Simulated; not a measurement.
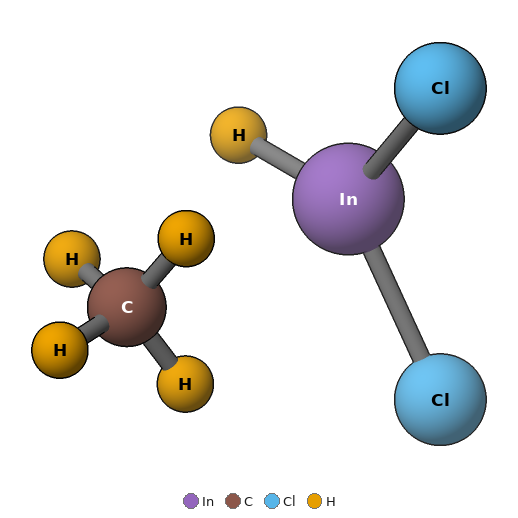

The geometry was computed by an optimisation with PBE0-D4/def2-TZVP. Level of theory: RKS PBE0-D4/def2-TZVP, core potentials on In.

> Give the dispersion correction at this level.

−16.3 kJ/mol.

> Estimate the dipole moment.

2.82 D.

> What is the harmonic zero-point energy?

141.6 kJ/mol.

Run time: the PBE0-D4/def2-TZVP vibrational analysis behind this (9 atoms in its input) took 84 s on 8 threads of Arm Neoverse V1. The host was shared, and the program was a development build.
